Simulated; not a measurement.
**K on Mo(110): change of the work function**

Wanted: Δφ(θ) for K/Mo(110), starting from the hollow site.

Calculated with an electronic-structure code; plane-wave DFT, PBE, built-in PAW.

## 1. The structure

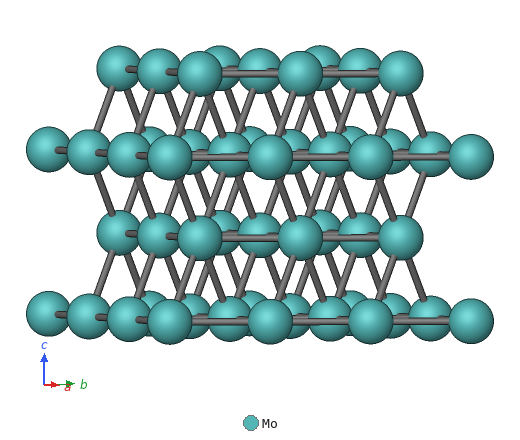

The cell as given, from the side, with the c axis up (molybdenum teal). 3×3×1 cells are drawn. Some periodic images of atoms are drawn too.

The cell holds 4 atoms: 4 Mo. Cell: a = 2.728 Å, b = 2.728 Å, c = 24.682 Å, α = 90.0°, β = 90.0°, γ = 70.5°. Vacuum lies along c.

## 2. The clean slab

The bare slab comes first, as the zero from which every change is counted. The two lowest layers are held at bulk places and the upper ones relax. The dipole correction removes the false field that a one-sided slab makes across the periodic vacuum, so each face gets a flat vacuum level of its own.

input.yaml reads:

```yaml
crystal:
  lattice:
    - [2.2273863607, -1.575, 0.0]
    - [2.2273863607, 1.575, 0.0]
    - [0.0, 0.0, 24.6821590822]
  atoms:
    - { symbol: Mo, position: [0.0, 0.0, 0.3646358477] }
    - { symbol: Mo, position: [0.5, 0.5, 0.4548786159] }
    - { symbol: Mo, position: [0.0, 0.0, 0.5451213841] }
    - { symbol: Mo, position: [0.5, 0.5, 0.6353641523] }
kpoints:
  mp_grid: { grid: [12, 12, 1] }
hamiltonian:
  xc: pbe
scf:
  occupations: { method: fermi_dirac, width: 0.1 }
  convergence: { dr2_threshold: 1.0e-08 }
efield:
  axis: 3
  dipole_correction: true
  ramp_position: 0.97
  ramp_width: 0.06
relax:
  f_tol: 0.02
  max_steps: 60
  constraints: [{ sites: [0, 1] }]
output:
  write_potential: true
  write_density: true
  volumetric_format: npy
```

The run is started by

```sh
$ dft run input.yaml --threads 4 --pin off --max-ram 16384MiB --backend cpu --events-out ev --progress --plain --runs-dir out
```

Numbers of over 12 decimals in the logs are rounded to 6 here.

The program printed:

```text
Engine: dft, aarch64-unknown-linux-gnu
Pseudopotentials: kind: paw
Pseudopotential: Mo, paw, valence charge 14, recommended cutoff 420 eV (normal), Mo.paw
Functional definition: PBE
  parameter kappa = 0.804
  parameter beta = 0.066725
  exchange = pbe_x(kappa = kappa, mu = beta*pi^2/3)
  correlation = pbe_c(beta = beta)
Crystal: 4 atoms, lattice volume = 173.177 Å³
Basis set: ecut = 420 eV, 3445 PW (Γ), exchange–correlation on 40×40×360 points (8 copies of the dense FFT grid, shifted against one another)
Bands: 34, of which v1, the nominal top of the filled ones, is band 28 counted from 1 (27 counted from 0)
Symmetry: 4 space group operations
k-points: 43 of 144
Non-local potential: Mo, projectors of the file, l = 0: 3, l = 1: 2, l = 2: 2, l = 3: 1
PAW form: soft (Blöchl's): semilocal exchange-correlation on the pseudo side does not see the compensation charge
PAW one-centre angular grid: Mo, 590 points (default); XC on 64 Gauss nodes
Initial density: superposition of atomic densities (neutral atoms: chi_scale 0, normalization atom), corrected by the library's trained network
Initial wavefunctions: pseudopotential atomic-orbital guess
Functional: x = pbe(κ = 0.804, μ = 0.219515), c = pbe(β = 0.066725)
SCF iter   1: F=—  HF=-19821.647128 eV  |F-HF|=—  |Δ(HF+E_count)|=         —  Δρ=3.78e-3  dr2=1.40e-1  ethr=1.77e-3  p=-0.000 e·Å  D=-4.77e-14 V/Å  ΔV_dip=0.00 eV  dr2_dipole=1.17e-6  V_vac-E_F(+/−)=4.86/4.86 eV  ⟨swp⟩=8.9  Hψ=15645  notcnv=0  defer=5
efield: sawtooth ramp at fractional position 0.9700 (set: `efield.ramp_position`, or a place that a band, a saddle search or an elastic batch's reference lends), width 0.0600; the density the first Hamiltonian is built on has a dipole p = -0.000 e·Å; the dipole correction subtracts the counter field D = -4.77e-14 V/Å, which shifts the + side's vacuum level by +0.00 eV against the − side's; the planar-averaged density in the ramp window peaks in size at 1.4e-5 e/Å³
automatic band count: the SCF goes on with 40 bands, as 34 were too few: the levels above may hold too much charge
preconditioner: auto → LDOS  [metal: Δε(μ)=0.026 eV  Ē_g=5.170 eV  σ=0.100 eV  W_gap=0.07  n_scr=16 (ndim 8)  ℏωp=13.8 eV  f_vac=0.563  D(μ)=3.57/eV (n_scr^D=14)  β→1.0]
SCF iter   2: F=—  HF=-19821.643445 eV  |F-HF|=—  |Δ(HF+E_count)|=   3.68e-3  Δρ=1.93e-3  dr2=1.96e-2  ethr=2.50e-4  p=0.000 e·Å  D=4.94e-6 V/Å  ΔV_dip=-0.00 eV  dr2_dipole=1.04e-6  V_vac-E_F(+/−)=4.70/4.70 eV  ⟨swp⟩=2.1  Hψ=2763  notcnv=0  defer=21
SCF iter   3: F=—  HF=-19821.641435 eV  |F-HF|=—  |Δ(HF+E_count)|=   2.01e-3  Δρ=5.02e-4  dr2=1.45e-3  ethr=3.50e-5  p=0.000 e·Å  D=3.71e-6 V/Å  ΔV_dip=-0.00 eV  dr2_dipole=1.26e-7  V_vac-E_F(+/−)=4.72/4.72 eV  ⟨swp⟩=2.2  Hψ=2388  notcnv=0  defer=21
SCF iter   4: F=—  HF=-19821.641192 eV  |F-HF|=—  |Δ(HF+E_count)|=   2.43e-4  Δρ=1.36e-4  dr2=7.48e-5  ethr=2.60e-6  p=0.000 e·Å  D=1.73e-6 V/Å  ΔV_dip=-0.00 eV  dr2_dipole=3.25e-8  V_vac-E_F(+/−)=4.71/4.71 eV  ⟨swp⟩=3.0  Hψ=2598  notcnv=0  defer=21
SCF iter   5: F=—  HF=-19821.641218 eV  |F-HF|=—  |Δ(HF+E_count)|=   2.63e-5  Δρ=3.96e-5  dr2=6.14e-6  ethr=1.34e-7  p=0.000 e·Å  D=1.87e-7 V/Å  ΔV_dip=-0.00 eV  dr2_dipole=7.65e-10  V_vac-E_F(+/−)=4.70/4.70 eV  ⟨swp⟩=2.6  Hψ=2473  notcnv=0  defer=21
SCF iter   6: F=—  HF=-19821.641292 eV  |F-HF|=—  |Δ(HF+E_count)|=   7.41e-5  Δρ=1.55e-5  dr2=8.69e-7  ethr=1.10e-8  p=-0.000 e·Å  D=-9.80e-8 V/Å  ΔV_dip=0.00 eV  dr2_dipole=2.52e-12  V_vac-E_F(+/−)=4.70/4.70 eV  ⟨swp⟩=2.1  Hψ=2413  notcnv=0  defer=21
SCF iter   7: F=—  HF=-19821.641293 eV  |F-HF|=—  |Δ(HF+E_count)|=   4.78e-7  Δρ=4.02e-6  dr2=7.37e-8  ethr=1.55e-9  p=-0.000 e·Å  D=-1.26e-7 V/Å  ΔV_dip=0.00 eV  dr2_dipole=3.54e-11  V_vac-E_F(+/−)=4.69/4.69 eV  ⟨swp⟩=2.1  Hψ=2303  notcnv=0  defer=21
SCF iter   8: F=-19821.641293 eV  HF=-19821.641293 eV  |F-HF|=4.35e-9  |Δ(HF+E_count)|=   8.38e-8  Δρ=1.47e-6  dr2=6.61e-9  ethr=1.79e-11  p=-0.000 e·Å  D=-2.54e-8 V/Å  ΔV_dip=0.00 eV  dr2_dipole=1.82e-12  V_vac-E_F(+/−)=4.69/4.69 eV  ⟨swp⟩=10.7  Hψ=11443  notcnv=0
SCF 1 converged in 8 iterations: F = -19821.641293 eV  dr2 = 6.61e-9
  greatest PAW one-centre occupation: 0.998 electrons in one spin orbital (limit 2), on the Mo atom at site 0 (counted from 0), in its partial waves of l = 0
relax step   1: F+E_penalty+E_count = -19821.64129266 eV  Δ(F+E_penalty+E_count) = +0.000e0 eV  max|allowed force component| = 6.071e-1 eV/Å  Δτ_max = 0.0000 Å  (8 SCF iters, accepted)
Bands: 40, of which v1, the nominal top of the filled ones, is band 28 counted from 1 (27 counted from 0)
Initial density: handed on by an earlier stage of this run
Initial wavefunctions: those handed on with the density
iter 1 solved again at ethr=6.81e-4 eV; its pass at ethr=3.10e-3 eV (dr2=3.81e-1 eV) is discarded
SCF iter   1: F=—  HF=-19821.655298 eV  |F-HF|=—  |Δ(HF+E_count)|=         —  Δρ=9.01e-3  dr2=3.79e-1  ethr=6.81e-4  p=0.000 e·Å  D=7.10e-7 V/Å  ΔV_dip=-0.00 eV  dr2_dipole=2.16e-3  V_vac-E_F(+/−)=4.71/4.71 eV  ⟨swp⟩=1.6  Hψ=6582  notcnv=0  defer=26
efield: sawtooth ramp at fractional position 0.9700 (set: `efield.ramp_position`, or a place that a band, a saddle search or an elastic batch's reference lends), width 0.0600; the density the first Hamiltonian is built on has a dipole p = 0.000 e·Å; the dipole correction subtracts the counter field D = 7.10e-7 V/Å, which shifts the + side's vacuum level by -0.00 eV against the − side's; the planar-averaged density in the ramp window peaks in size at 3.6e-6 e/Å³
preconditioner: auto → LDOS  [metal: Δε(μ)=0.032 eV  Ē_g=5.280 eV  σ=0.100 eV  W_gap=0.08  n_scr=16 (ndim 8)  ℏωp=13.8 eV  f_vac=0.569  D(μ)=3.64/eV (n_scr^D=14)  β→1.0]
SCF iter   2: F=—  HF=-19821.637649 eV  |F-HF|=—  |Δ(HF+E_count)|=   1.76e-2  Δρ=4.01e-3  dr2=1.08e-1  ethr=6.78e-4  p=0.007 e·Å  D=7.44e-3 V/Å  ΔV_dip=-0.18 eV  dr2_dipole=1.22e-3  V_vac-E_F(+/−)=4.51/4.69 eV  ⟨swp⟩=2.3  Hψ=2710  notcnv=0  defer=26
SCF iter   3: F=—  HF=-19821.629265 eV  |F-HF|=—  |Δ(HF+E_count)|=   8.38e-3  Δρ=1.79e-3  dr2=1.82e-2  ethr=1.92e-4  p=0.006 e·Å  D=6.37e-3 V/Å  ΔV_dip=-0.16 eV  dr2_dipole=2.87e-4  V_vac-E_F(+/−)=4.55/4.71 eV  ⟨swp⟩=2.4  Hψ=3010  notcnv=0  defer=26
SCF iter   4: F=—  HF=-19821.625513 eV  |F-HF|=—  |Δ(HF+E_count)|=   3.75e-3  Δρ=4.20e-4  dr2=7.00e-4  ethr=3.26e-5  p=0.007 e·Å  D=7.29e-3 V/Å  ΔV_dip=-0.18 eV  dr2_dipole=1.75e-5  V_vac-E_F(+/−)=4.52/4.70 eV  ⟨swp⟩=3.0  Hψ=2790  notcnv=0  defer=26
[...]
SCF iter   2: F=—  HF=-19821.665867 eV  |F-HF|=—  |Δ(HF+E_count)|=   3.93e-3  Δρ=2.32e-3  dr2=4.41e-2  ethr=1.98e-4  p=0.006 e·Å  D=6.20e-3 V/Å  ΔV_dip=-0.15 eV  dr2_dipole=3.08e-3  V_vac-E_F(+/−)=4.55/4.71 eV  ⟨swp⟩=2.0  Hψ=2819  notcnv=0  defer=26
SCF iter   3: F=—  HF=-19821.662932 eV  |F-HF|=—  |Δ(HF+E_count)|=   2.93e-3  Δρ=8.29e-4  dr2=4.40e-3  ethr=7.87e-5  p=0.006 e·Å  D=6.03e-3 V/Å  ΔV_dip=-0.15 eV  dr2_dipole=6.38e-4  V_vac-E_F(+/−)=4.55/4.70 eV  ⟨swp⟩=2.0  Hψ=2289  notcnv=0  defer=26
SCF iter   4: F=—  HF=-19821.662281 eV  |F-HF|=—  |Δ(HF+E_count)|=   6.51e-4  Δρ=2.74e-4  dr2=4.17e-4  ethr=7.86e-6  p=0.005 e·Å  D=5.32e-3 V/Å  ΔV_dip=-0.13 eV  dr2_dipole=6.02e-5  V_vac-E_F(+/−)=4.57/4.70 eV  ⟨swp⟩=3.5  Hψ=3103  notcnv=0  defer=26
SCF iter   5: F=—  HF=-19821.662247 eV  |F-HF|=—  |Δ(HF+E_count)|=   3.44e-5  Δρ=7.82e-5  dr2=1.95e-5  ethr=7.44e-7  p=0.005 e·Å  D=5.03e-3 V/Å  ΔV_dip=-0.12 eV  dr2_dipole=1.52e-6  V_vac-E_F(+/−)=4.57/4.70 eV  ⟨swp⟩=2.5  Hψ=2528  notcnv=0  defer=26
SCF iter   6: F=—  HF=-19821.662255 eV  |F-HF|=—  |Δ(HF+E_count)|=   8.41e-6  Δρ=2.97e-5  dr2=1.83e-6  ethr=3.48e-8  p=0.005 e·Å  D=4.92e-3 V/Å  ΔV_dip=-0.12 eV  dr2_dipole=6.07e-9  V_vac-E_F(+/−)=4.57/4.70 eV  ⟨swp⟩=2.1  Hψ=2353  notcnv=0  defer=26
SCF iter   7: F=—  HF=-19821.662328 eV  |F-HF|=—  |Δ(HF+E_count)|=   7.26e-5  Δρ=1.27e-5  dr2=5.23e-7  ethr=3.28e-9  p=0.005 e·Å  D=4.84e-3 V/Å  ΔV_dip=-0.12 eV  dr2_dipole=2.79e-8  V_vac-E_F(+/−)=4.58/4.70 eV  ⟨swp⟩=2.2  Hψ=2457  notcnv=0  defer=26
SCF iter   8: F=—  HF=-19821.662328 eV  |F-HF|=—  |Δ(HF+E_count)|=   8.18e-8  Δρ=2.77e-6  dr2=3.21e-8  ethr=9.33e-10  p=0.005 e·Å  D=4.83e-3 V/Å  ΔV_dip=-0.12 eV  dr2_dipole=1.62e-9  V_vac-E_F(+/−)=4.58/4.70 eV  ⟨swp⟩=2.8  Hψ=3060  notcnv=0  defer=26
SCF iter   9: F=-19821.662328 eV  HF=-19821.662328 eV  |F-HF|=6.61e-9  |Δ(HF+E_count)|=   1.92e-8  Δρ=8.01e-7  dr2=1.26e-9  ethr=1.79e-11  p=0.005 e·Å  D=4.82e-3 V/Å  ΔV_dip=-0.12 eV  dr2_dipole=8.80e-14  V_vac-E_F(+/−)=4.58/4.70 eV  ⟨swp⟩=10.0  Hψ=11105  notcnv=0
SCF 3 converged in 9 iterations: F = -19821.662328 eV  dr2 = 1.26e-9
relax step   3: F+E_penalty+E_count = -19821.66232783 eV  Δ(F+E_penalty+E_count) = -2.104e-2 eV  max|allowed force component| = 1.718e-1 eV/Å  Δτ_max = 0.0695 Å  (9 SCF iters, accepted)
SCF iter   1: F=—  HF=-19821.663910 eV  |F-HF|=—  |Δ(HF+E_count)|=         —  Δρ=8.39e-4  dr2=3.50e-3  ethr=6.23e-5  p=0.005 e·Å  D=4.82e-3 V/Å  ΔV_dip=-0.12 eV  dr2_dipole=1.17e-4  V_vac-E_F(+/−)=4.57/4.69 eV  ⟨swp⟩=2.4  Hψ=3395  notcnv=0  defer=26
efield: sawtooth ramp at fractional position 0.9700 (set: `efield.ramp_position`, or a place that a band, a saddle search or an elastic batch's reference lends), width 0.0600; the density the first Hamiltonian is built on has a dipole p = 0.005 e·Å; the dipole correction subtracts the counter field D = 4.82e-3 V/Å, which shifts the + side's vacuum level by -0.12 eV against the − side's; the planar-averaged density in the ramp window peaks in size at 4.2e-6 e/Å³
preconditioner: auto → LDOS  [metal: Δε(μ)=0.010 eV  Ē_g=5.198 eV  σ=0.100 eV  W_gap=0.02  n_scr=16 (ndim 8)  ℏωp=13.8 eV  f_vac=0.567  D(μ)=3.47/eV (n_scr^D=14)  β→1.0]
SCF iter   2: F=—  HF=-19821.663782 eV  |F-HF|=—  |Δ(HF+E_count)|=   1.29e-4  Δρ=4.26e-4  dr2=1.37e-3  ethr=6.24e-6  p=0.004 e·Å  D=4.06e-3 V/Å  ΔV_dip=-0.10 eV  dr2_dipole=2.10e-5  V_vac-E_F(+/−)=4.60/4.70 eV  ⟨swp⟩=2.0  Hψ=2569  notcnv=0  defer=26
SCF iter   3: F=—  HF=-19821.663686 eV  |F-HF|=—  |Δ(HF+E_count)|=   9.57e-5  Δρ=1.70e-4  dr2=1.67e-4  ethr=2.44e-6  p=0.004 e·Å  D=4.18e-3 V/Å  ΔV_dip=-0.10 eV  dr2_dipole=3.14e-6  V_vac-E_F(+/−)=4.59/4.69 eV  ⟨swp⟩=2.0  Hψ=2242  notcnv=0  defer=26
SCF iter   4: F=—  HF=-19821.663652 eV  |F-HF|=—  |Δ(HF+E_count)|=   3.40e-5  Δρ=4.02e-5  dr2=5.53e-6  ethr=2.98e-7  p=0.004 e·Å  D=4.07e-3 V/Å  ΔV_dip=-0.10 eV  dr2_dipole=5.64e-7  V_vac-E_F(+/−)=4.60/4.70 eV  ⟨swp⟩=3.4  Hψ=3040  notcnv=0  defer=26
SCF iter   5: F=—  HF=-19821.663725 eV  |F-HF|=—  |Δ(HF+E_count)|=   7.28e-5  Δρ=1.23e-5  dr2=5.70e-7  ethr=9.88e-9  p=0.004 e·Å  D=3.99e-3 V/Å  ΔV_dip=-0.10 eV  dr2_dipole=4.14e-8  V_vac-E_F(+/−)=4.60/4.70 eV  ⟨swp⟩=2.7  Hψ=2634  notcnv=0  defer=26
SCF iter   6: F=—  HF=-19821.663725 eV  |F-HF|=—  |Δ(HF+E_count)|=   2.09e-7  Δρ=3.79e-6  dr2=5.80e-8  ethr=1.02e-9  p=0.004 e·Å  D=3.95e-3 V/Å  ΔV_dip=-0.10 eV  dr2_dipole=2.21e-9  V_vac-E_F(+/−)=4.60/4.70 eV  ⟨swp⟩=2.3  Hψ=2338  notcnv=0  defer=26
SCF iter   7: F=-19821.663725 eV  HF=-19821.663725 eV  |F-HF|=3.94e-9  |Δ(HF+E_count)|=   3.95e-8  Δρ=1.56e-6  dr2=8.46e-9  ethr=1.79e-11  p=0.004 e·Å  D=3.94e-3 V/Å  ΔV_dip=-0.10 eV  dr2_dipole=2.54e-10  V_vac-E_F(+/−)=4.60/4.70 eV  ⟨swp⟩=10.8  Hψ=11522  notcnv=0
SCF 4 converged in 7 iterations: F = -19821.663725 eV  dr2 = 8.46e-9
relax step   4: F+E_penalty+E_count = -19821.66372504 eV  Δ(F+E_penalty+E_count) = -1.397e-3 eV  max|allowed force component| = 6.160e-3 eV/Å  Δτ_max = 0.0105 Å  (7 SCF iters, accepted)
NSCF: frozen V_eff on 43 k-points
the band table was solved once a step of the walk had ended and its energy, with any forces and stress, was formed, with the checks that follow a solve (8311 applications of the Hamiltonian). They found nothing against the state; the energy, forces and stress were not computed again (output.eigenvalues in the input reference)
SCF converged after 7 iterations
Free energy (F): -19821.663725 eV
Harris-Foulkes:  -19821.663725 eV  (|F-HF|=3.94e-9)
Internal energy: -19821.546906 eV  (E = F + TS)
E sigma→0 (E₀):  -19821.605316 eV
Entropy (-TS):   -0.116819 eV (-29.205 meV/atom)
Fermi energy:    4.749028 eV
Dipole field:    D = 0.003959 V/Å  (p = 0.003789 e·Å, saw-weighted, corrected)
Work function:   Φ+ = 4.5981 eV   Φ− = 4.6959 eV
Levels:          The Fermi level and band energies are counted from a zero that moves with the ramp; work functions are not
--- Per-component energies (eV) ---
  E_band       = -1128.803111
  E_kinetic    = 1758.636080
  E_local      = -73076.345041  (includes V_loc(G=0)·N_el)
  E_nonlocal   = 573.008628
  E_hartree    = 35551.715061
  E_xc         = -730.509319
  E_vxc        = -911.323819  (∫ρ·V_xc dr)
  E_paw        = -12805.328644  (= ΣΔE_a)
  E_vpaw       = -576.218630  (= ΣTr[D̂ρ^β])
  E_aug_tail   = 0.000170  (compensation charges beyond the density's cutoff)
  E_efield     = 0.000007  (sawtooth field / dipole correction)
  E_vefield    = 0.002053  (∫n·V_field dr)
  E_ewald      = 28907.276150
  E_smearing   = -0.116819  (= −TS)
  E_closure    = -0.000000  (closes the sum)
  Σ components = -19821.663725   (vs F -19821.663725, Δ=0.00e0)
--- Forces (eV/Å), atoms counted from 1 ---
  atom   1  Mo     0.00000000     0.00000000     0.48968418
  atom   2  Mo     0.00000000    -0.00000000    -0.48732710
  atom   3  Mo     0.00000000    -0.00000000    -0.00615965
  atom   4  Mo     0.00000000     0.00000000     0.00374722
  max |Σ_I F_I| component: 5.54e-5 eV/Å
--- Band table (eV; the first three rows and the last of 43) ---
  k-point 0: bands = [... 24 lower, 3.2679, 3.3587, 3.5222, 3.7666, 4.8655, 5.1015, 5.8499, 5.9160, ... 8 higher]
  k-point 1: bands = [... 24 lower, 3.1262, 3.2374, 3.5562, 3.9741, 4.5550, 5.1890, 5.4643, 5.7715, ... 8 higher]
  k-point 2: bands = [... 24 lower, 2.9540, 3.0742, 3.7021, 3.9784, 4.4501, 4.6794, 5.6510, 5.7078, ... 8 higher]
  k-point 42: bands = [... 24 lower, 3.2412, 5.2680, 5.2859, 5.5507, 5.7353, 6.1980, 7.4154, 7.7054, ... 8 higher]
--- Relaxed structure (4 steps of the walk, 3 accepted, 0 SCFs on fresh bases) ---
  F+E_penalty+E_count = -19821.66372504 eV   max|allowed force component| = 6.160e-3 eV/Å
  atoms:
    - { symbol: Mo, position: [0.0, 0.0, 0.364636] }
    - { symbol: Mo, position: [0.500000, 0.500000, 0.454879] }
    - { symbol: Mo, position: [-3.918100186470955e-19, 3.918100186470955e-19, 0.546022] }
    - { symbol: Mo, position: [0.500000, 0.500000, 0.632974] }
```

Run time: 20 s. Hardware: 4 threads of Arm Neoverse V2, shared host; peak memory 0.58 GiB.

Step by step:

```tsv
step	energy less that of the first step (eV)	largest force component (eV/Å)
1	0.0000	0.6071
2	0.0156	0.8030
3	-0.0210	0.1718
4	-0.0224	0.0062
```

Relaxation step 2 was tried and not accepted.

Forces are held to the 4 operations that the run works with; a distortion that breaks them can't arise in this run.

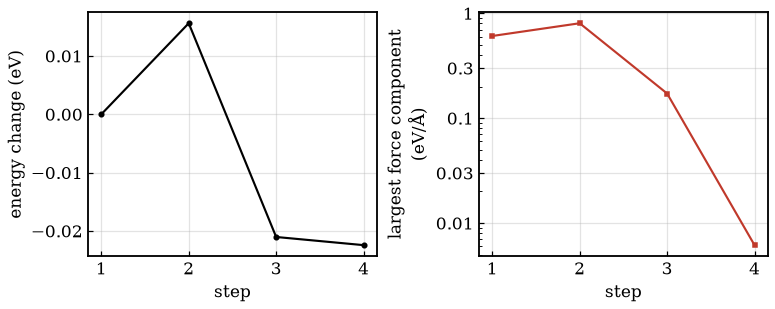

Energy and largest force along the relaxation.

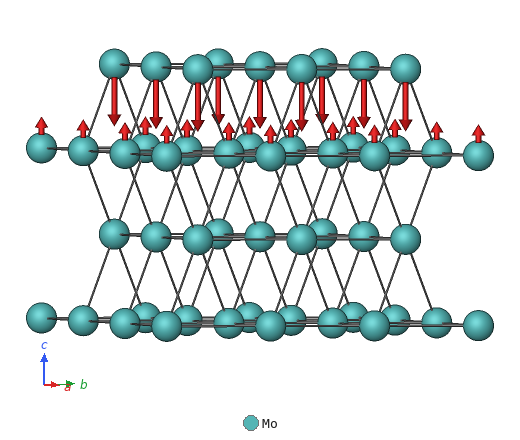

Displacements in the relaxation, exaggerated; the longest in the cell stands for 0.06 Å. 3×3×1 cells are drawn. Some periodic images of atoms are drawn too.

The atoms that moved most (Å):

```tsv
atom	dx	dy	dz	length
Mo4	0.000	0.000	-0.059	0.059
Mo3	0.000	0.000	0.022	0.022
```

The relaxed structure:

```xyz
4
Lattice="2.2274 -1.5750 0.0000 2.2274 1.5750 0.0000 0.0000 0.0000 24.6822" Properties=species:S:1:pos:R:3
Mo    0.0000    0.0000    9.0000
Mo    2.2274    0.0000   11.2274
Mo    0.0000    0.0000   13.4770
Mo    2.2274    0.0000   15.6232
```

This step gave:

```yaml
energy_at_zero_smearing: -19821.6053 eV
work_function_upper_face: 4.598 eV
work_function_lower_face: 4.696 eV
dipole_along_the_normal: 0.003789 e·Å
step_between_the_vacuum_levels: -0.09771 eV
```

Running mean over 2.227 Å of the planar mean; the ramp of the sawtooth is left out. Electron's electrostatic potential energy less the Fermi level against z:

```tsv
z (Å)	electron's electrostatic potential energy less the Fermi level (eV)
4	4.69
5	4.68
6	4.55
7	3.21
8	-5.98
9	-12.4
10	-12.7
11	-12.9
12	-12.7
13	-12.8
14	-13.4
15	-13.3
16	-11.5
17	-1.49
18	3.99
19	4.54
20	4.59
21	4.60
```

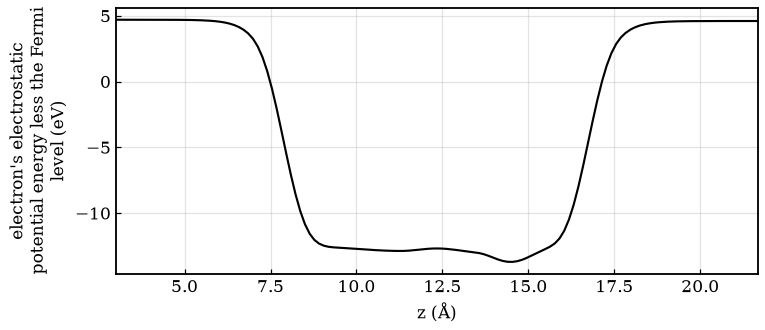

Electron's electrostatic potential energy less the Fermi level, plotted against z.

The relaxation took 4 steps and lowered the energy by 0.022 eV; the largest force on the free atoms ends at 0.0062 eV/Å.

The work function of the upper face is 4.60 eV.

(Part 1 of 4 ends here.)

[Logs are printed without paths, hosts, clocks, repeated set-up lines and the standing remarks that a program may print on its own settings, such as how far it seeks lower states.]

[Hosts, paths, dates, database ids (printed as entryN), source tags and the programs' standing remarks are cut or masked in the printed files.]

[Maps of the electrostatic potential energy from the program leave out the sawtooth potential of an applied field or a dipole correction, so their vacuum need not be flat; planar profiles and work functions include it.]
